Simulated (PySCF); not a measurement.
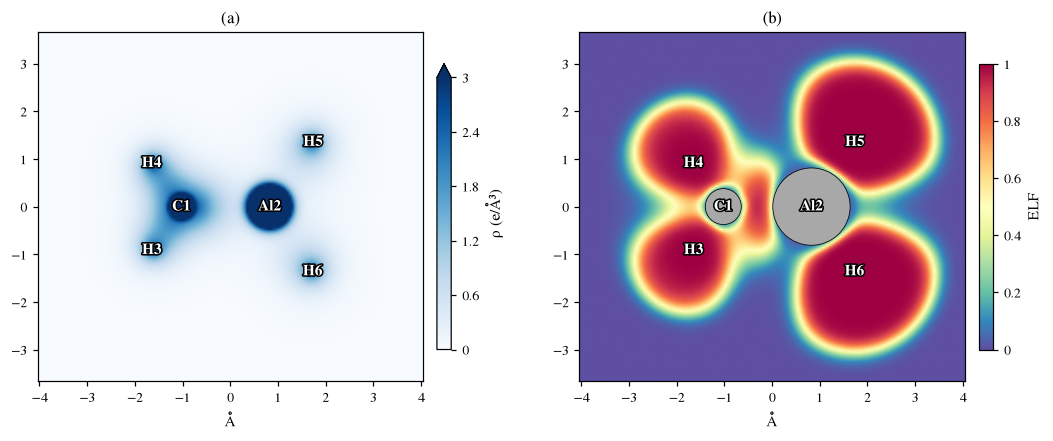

Figure. CH₄Al (charge −1). (a) electron density; (b) ELF on the molecular plane. Grey discs cover the atomic cores in the ELF map.

Geometry: PBE0-D3(BJ)/ma-def2-SVP.

Level of theory: DFT single point, gas phase, functional B3LYP (PySCF 2.14.0, density-fitted response routines).

```yaml
atoms:
  - { symbol: C, position_ang: [-0.3091, -0.1415, -0.7934] }
  - { symbol: Al, position_ang: [-0.0235, -0.0534, 1.0310] }
  - { symbol: H, position_ang: [-0.0945, -1.0301, -1.4094] }
  - { symbol: H, position_ang: [-0.7149, 0.6849, -1.3997] }
  - { symbol: H, position_ang: [-0.3450, 1.2616, 1.9441] }
  - { symbol: H, position_ang: [0.5726, -1.2896, 1.9160] }
```

> Read the bonding off the picture.

- Atoms in the plane: C, Al and H.
- C–Al (1.85 Å): the density is about 0.79 e/Å³ at the midpoint; the ELF peaks at about 0.95 between the atoms (a shared but strongly polarised pair).
- C–H (1.10 Å): ρ is about 1.9 e/Å³ halfway; the ELF climbs to about 1 towards the hydrogen, as it does in any bond to H (a covalent bond by its length).
- Al–H (1.63 Å): ρ at the midpoint is about 0.48 e/Å³; the ELF climbs to about 1 towards the hydrogen.

Run time: the PySCF run behind this (6 atoms in its input) took 2 s on one thread of AMD EPYC 7B13, with a peak memory of 0.47 GiB. The host was shared, so the time is rough.
